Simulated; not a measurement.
## Electronic structure of CH$_{6}$SeSi···CH$_{4}$ in real space

The calculation's input:

```
crystal:
  periodic: [false, false, false]
  atoms:
    - {symbol: Si, position_ang: [-1.383007, 0.741592, -0.270586]}
    - {symbol: C, position_ang: [1.545049, -1.883426, 0.606579]}
    - {symbol: H, position_ang: [-1.453366, -0.741912, -0.322303]}
    - {symbol: H, position_ang: [-2.697834, 1.283203, -0.704919]}
    - {symbol: C, position_ang: [-0.001565, 1.396129, -1.338328]}
    - {symbol: H, position_ang: [1.112448, -1.085683, 1.210580]}
    - {symbol: Se, position_ang: [-0.928840, 1.420246, 1.866574]}
    - {symbol: H, position_ang: [2.468225, -2.231673, 1.069106]}
    - {symbol: H, position_ang: [1.761302, -1.512585, -0.395512]}
    - {symbol: H, position_ang: [0.837616, -2.709536, 0.539075]}
    - {symbol: H, position_ang: [-0.155956, 1.095739, -2.377642]}
    - {symbol: H, position_ang: [0.962595, 1.004613, -1.008106]}
    - {symbol: H, position_ang: [0.035189, 2.486855, -1.300229]}
    - {symbol: H, position_ang: [-2.101857, 0.736339, 2.425711]}
basis:
  gaussian: {orbitals: def2-TZVPP}
hamiltonian: {xc: pbe0, dispersion: d4}
output: {orbitals: {seedname: orbitals}}
```

Run with:

```sh
dft run in.yaml --threads 8 --pin off --events-out ev --progress --plain --max-ram 19148MiB
```

The product side of a reaction path; geometry: PBE0-D4/def2-TZVP; a saddle point, not a minimum.

Theory: RKS PBE0-D4/def2-TZVPP.

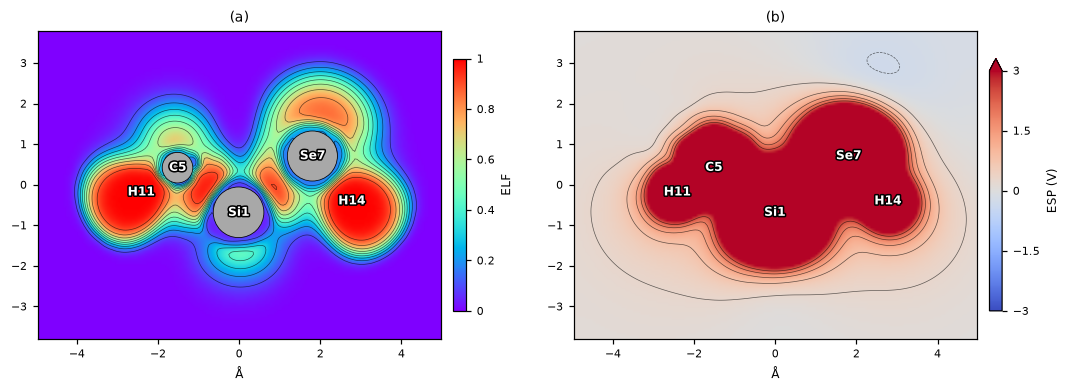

Figure 1. (a) ELF; (b) electrostatic potential on the plane of atoms Si1, Se7 and H14. Grey discs cover the atomic cores in the ELF map.

**What does the map show?**

- The plane passes through Si, C, Se and H nuclei.
- C–Si (1.86 Å): the ELF peaks at about 0.95 between the atoms (localised, covalent bonding).
- Si–Se (2.29 Å): the ELF peaks at about 0.90 between the atoms, as expected for localised, covalent bonding.
- C–H (1.09 Å): the ELF climbs to about 1 towards the hydrogen, as it does in any bond to H: a covalent bond by its length.
- Se–H (1.47 Å): the ELF climbs to about 1 towards the hydrogen.
- The ELF also peaks beside Se7, away from the bonds: lone-pair regions.
- The potential has no marked negative region in this plane.

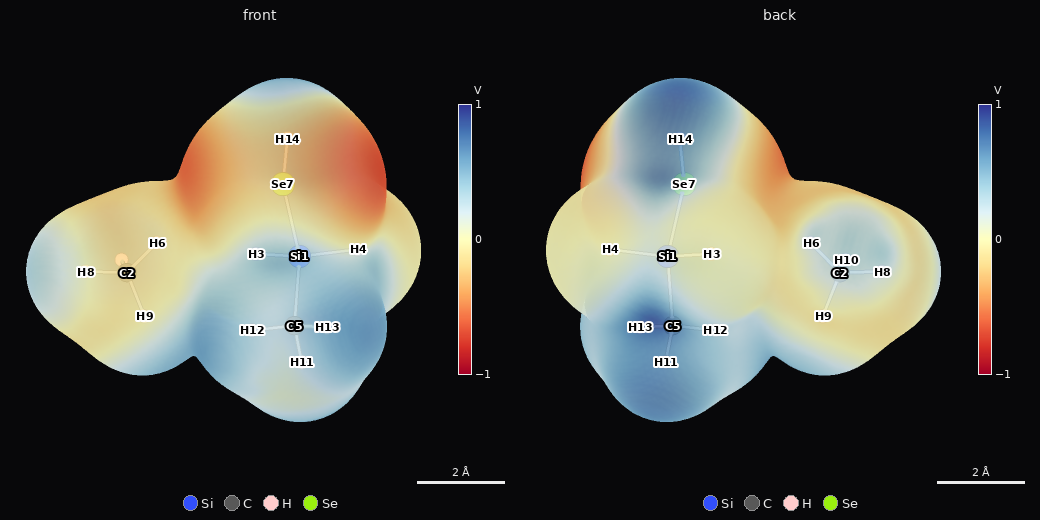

Figure 2. The molecular electrostatic potential painted on the density surface at 0.001 e/bohr³, seen from the front and from behind; red is negative and blue positive.

**Where is the surface potential most negative and most positive?**

The most negative region (about −0.7 V) lies over Se7, the most positive (about +0.8 V) over Si1 and H14.

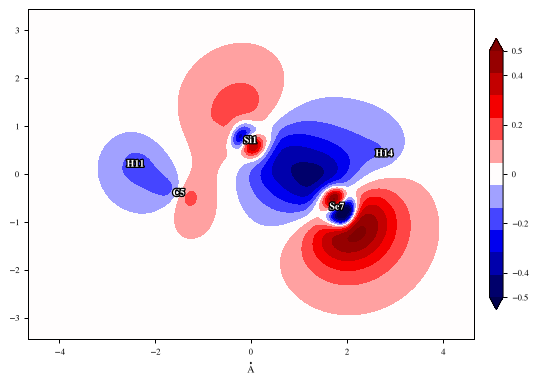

Figure 3. The HOMO−1 on the plane of atoms C5, Si1 and Se7 (values in Å⁻³ᐟ²; the overall sign is arbitrary).

**Where does this orbital lie, and at what energy?**

Its weight (Hirshfeld) is mainly on Se7 (about 65 %) and Si1 (about 20 %). Its energy is −8.73 eV.

Cost: the PBE0-D4/def2-TZVPP run behind this (14 atoms in its input) took 5.5 s on 8 threads of Intel Xeon at 2.5 GHz. The host was shared, so the time is rough. The program was a development build.
